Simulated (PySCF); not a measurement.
**Run report: C4H3FN2O, NMR shielding calculation**

- system: C4H3FN2O, SMILES Oc1cnncc1F
- method: GIAO PBE0/def2-SVPD NMR shielding, non-relativistic, gas phase (PySCF 2.14.0)

The geometry comes from this level: GFN2-xTB. Figures and captions count atoms from 1; the log counts them from 0 in places.

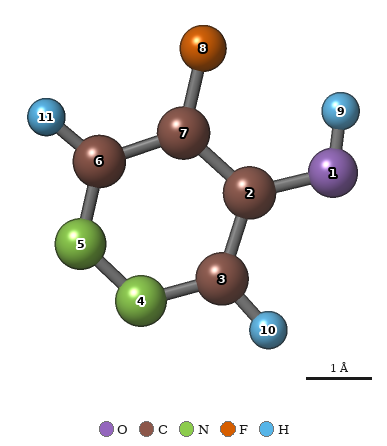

Figure 1. The structure (ball-and-stick view, seen on its broad side; atoms are numbered from 1 in the order of the input).

The input:
```
{"job": {"kind": "nmr", "xc": "PBE0", "basis": "def2-SVPD", "pop": false}, "charge": 0, "multiplicity": 1}
O      2.093920     0.174871    -0.401745
C      0.788199    -0.063665    -0.223021
C      0.186744    -1.234450    -0.716751
N     -1.088424    -1.501720    -0.560749
N     -1.878949    -0.688829     0.067800
C     -1.415610     0.439356     0.570502
C     -0.080304     0.792582     0.447129
F      0.399655     1.949971     0.960927
H      2.343794     1.020841    -0.001443
H      0.777227    -1.962556    -1.251399
H     -2.120828     1.076269     1.082785
```

The first line tells a small driver script what to run in PySCF; the rest is the geometry in Å.

Run on 1 CPU thread, shared host.

Launch command:
```bash
OMP_NUM_THREADS=1 python <driver script> task.json out
```

The program's output:
```
coarse grid: 10504 points
cycle   1  E = -437.8322581515  dE =  1.615e+00  |g| = 6.575e-01  |ddm| = 6.690e+00
cycle   2  E = -437.7091282601  dE =  1.231e-01  |g| = 1.034e+00  |ddm| = 3.179e+00
cycle   3  E = -437.9139963948  dE = -2.049e-01  |g| = 1.119e-01  |ddm| = 2.134e+00
cycle   4  E = -437.9159296916  dE = -1.933e-03  |g| = 6.463e-02  |ddm| = 3.268e-01
cycle   5  E = -437.9168681586  dE = -9.385e-04  |g| = 1.333e-02  |ddm| = 2.102e-01
cycle   6  E = -437.9169035522  dE = -3.539e-05  |g| = 6.114e-03  |ddm| = 6.192e-02
cycle   7  E = -437.9169125034  dE = -8.951e-06  |g| = 1.262e-03  |ddm| = 1.561e-02
final grid: 105744 points
cycle   8  E = -437.9755122011  dE = -2.321e-05  |g| = 8.662e-03  |ddm| = 1.177e-01
cycle   9  E = -437.9754812853  dE =  3.092e-05  |g| = 1.479e-02  |ddm| = 6.670e-02
cycle  10  E = -437.9755281672  dE = -4.688e-05  |g| = 1.412e-03  |ddm| = 3.588e-02
cycle  11  E = -437.9755286305  dE = -4.633e-07  |g| = 4.921e-04  |ddm| = 3.585e-03
cycle  12  E = -437.9755286822  dE = -5.165e-08  |g| = 1.019e-04  |ddm| = 1.824e-03
cycle  13  E = -437.9755286842  dE = -2.047e-09  |g| = 3.845e-05  |ddm| = 5.361e-04
cycle  14  E = -437.9755286845  dE = -2.885e-10  |g| = 1.835e-05  |ddm| = 9.809e-05
```

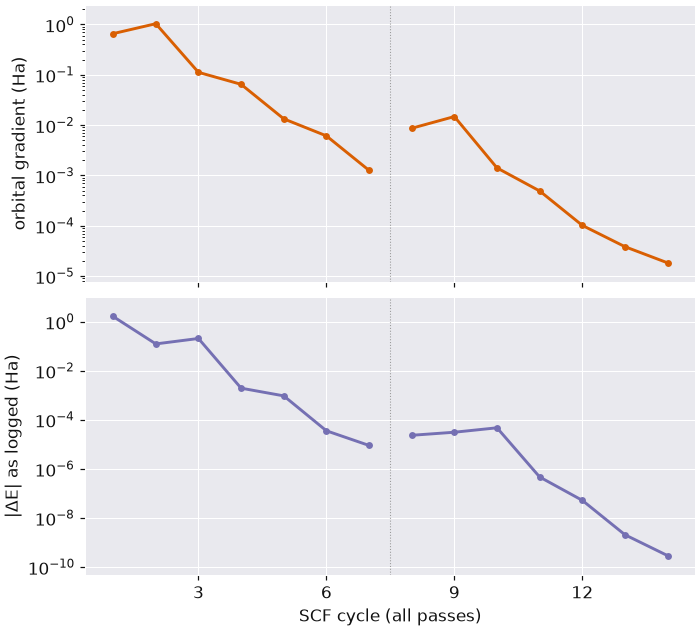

Figure 2. Convergence of the self-consistent field: orbital gradient and size of the energy change against the SCF cycle. The dotted line marks the change from a coarse to the final integration grid. The first 7 cycles use a coarse grid, the final grid takes over at cycle 8, and the field converges after 14 cycles in all.

```
converged SCF energy = -437.9755286845

GIAO shielding tensors (ppm)
atom      isotropic    diamagn.    paramagn.     s11        s22        s33       span
  0 O      255.087     358.602    -103.515    196.518    242.885    325.859    129.341
  1 C       53.228     263.214    -209.986    -15.928     35.378    140.233    156.161
  2 C       56.389     265.958    -209.569    -44.338     65.633    147.871    192.209
  3 N     -158.157     255.257    -413.413   -569.455   -160.757    255.742    825.197
  4 N     -142.389     252.468    -394.857   -529.394   -144.845    247.072    776.466
  5 C       59.743     268.102    -208.359    -40.802     67.202    152.829    193.631
  6 C       43.300     264.434    -221.134    -13.442     37.604    105.739    119.181
  7 F      359.954     446.897     -86.943    286.611    338.434    454.818    168.207
  8 H       26.475      33.663      -7.187     16.884     27.062     35.480     18.596
  9 H       22.434      27.297      -4.863     18.691     20.075     28.535      9.844
 10 H       22.505      27.456      -4.951     18.933     20.286     28.294      9.361
```

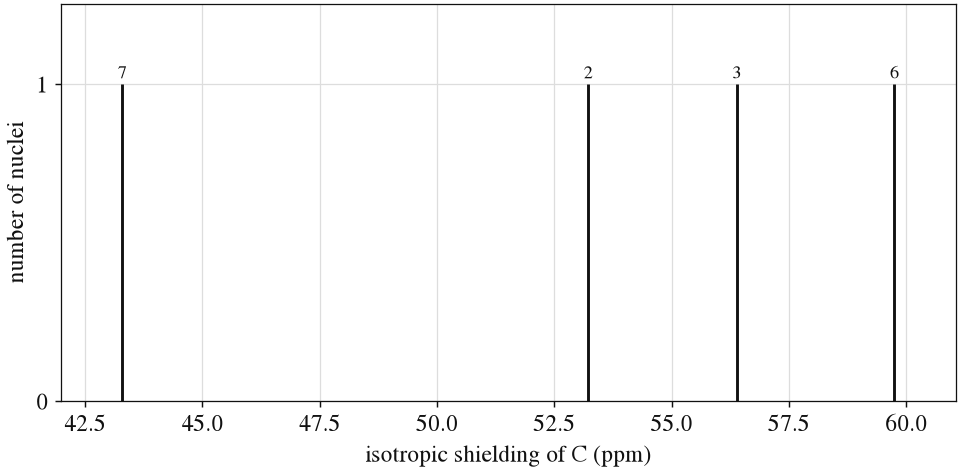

Figure 3. Isotropic shieldings of the carbon nuclei in this fixed geometry, labelled by atom number; shielding grows to the right, so chemical shift grows to the left. The least shielded is C7 (43.3 ppm), the most shielded C6 (59.7 ppm).

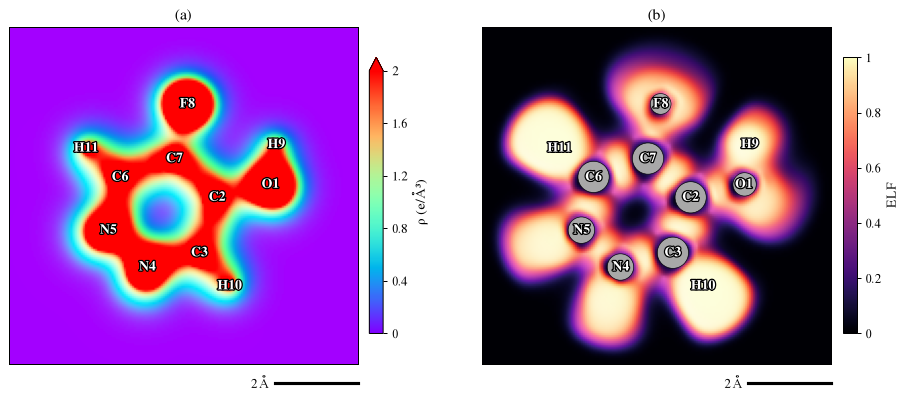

Figure 4. (a) total electron density; (b) ELF on the molecular plane. Grey discs, where drawn, cover atomic cores. C–N (1.31 Å): ρ at the midpoint is about 2.6 e/Å³; the ELF peaks at about 0.95 between the atoms (a double or triple bond). C–O (1.34 Å): ρ at the midpoint is about 2.4 e/Å³; the ELF peaks at about 0.90 between the atoms, which marks a polar covalent bond. C–F (1.35 Å): ρ is about 2.2 e/Å³ halfway, with its minimum of 1.7 e/Å³ about 0.5 Å from C; the ELF peaks at about 0.85 between the atoms (a shared but strongly polarised pair).

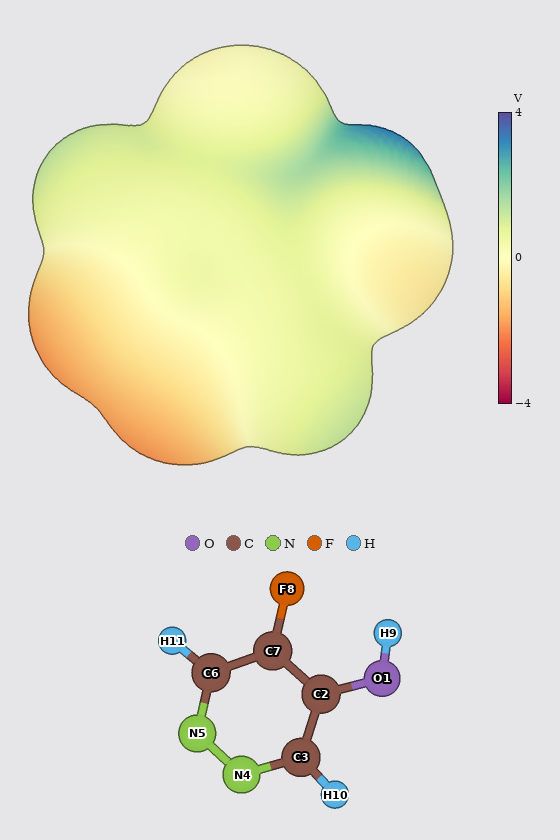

Figure 5. The electrostatic potential painted on the density surface at 0.002 e/bohr³, seen face on; red is negative and blue positive. The bare structure is drawn below in the same view.

Results in brief:

```csv
quantity,value
outcome,converged
total energy,−437.975529 hartree
HOMO,−6.92 eV
LUMO,−1.28 eV
dipole moment,3.76 D
"isotropic shielding, O",255.1 ppm
"isotropic shielding, C",43.3 to 59.7 ppm
"isotropic shielding, N",−158.2 to −142.4 ppm
"isotropic shielding, F",360.0 ppm
"isotropic shielding, H",22.4 to 26.5 ppm
wall time,23 s
peak memory,0.75 GiB
```

Remarks:

Settings chosen away from the usual ones: PBE0/def2-SVPD.

Hardware used: one thread of Intel Xeon Platinum 8488C. The machine was shared with other jobs.
